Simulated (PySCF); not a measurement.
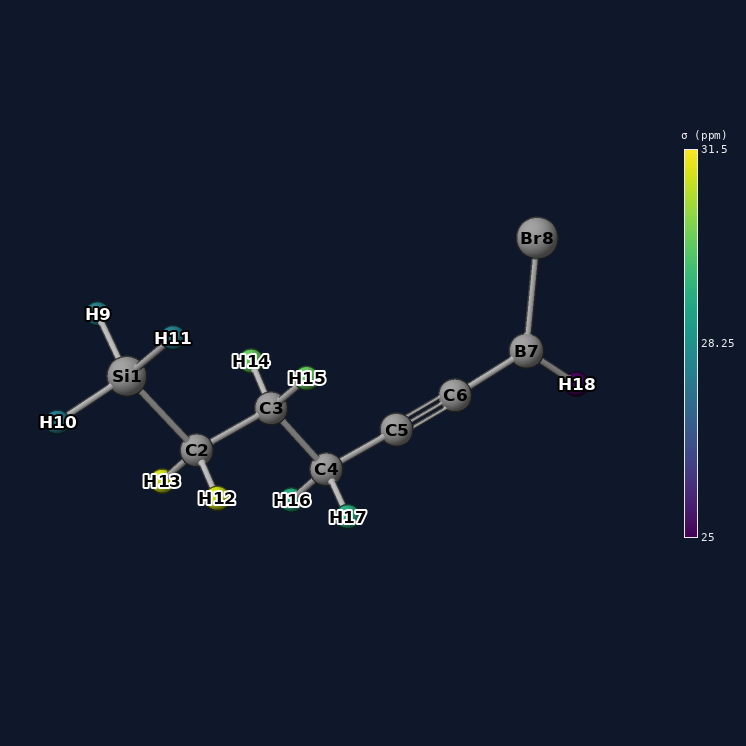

Atoms are coloured by their isotropic NMR shieldings (H only, the others grey). The computed structure is the end point of a GFN2-xTB optimisation. No frequency run is at hand to confirm it as a minimum. Properties computed with GIAO PBE0/pcSseg-1 NMR shielding, non-relativistic, gas phase (PySCF 2.14.0).

List the isotropic NMR shieldings of the H atoms.

```
atom  σ (ppm)
  H9    27.87
 H10    27.73
 H11    27.86
 H12    31.04
 H13    31.04
 H14    29.97
 H15    29.96
 H16    29.08
 H17    29.06
 H18    25.14
```

The geometry is semi-empirical. Around B, Br, Si such bond lengths and angles can be off by a tenth of an ångström or more and by several degrees, and values that hang on the shape move with them.

The PBE0/pcSseg-1 NMR shielding run behind this (18 atoms in its input) took 48 s (wall time) on one thread of Arm Neoverse V1, with a peak memory of 0.91 GiB. The host was shared, so the time is rough.
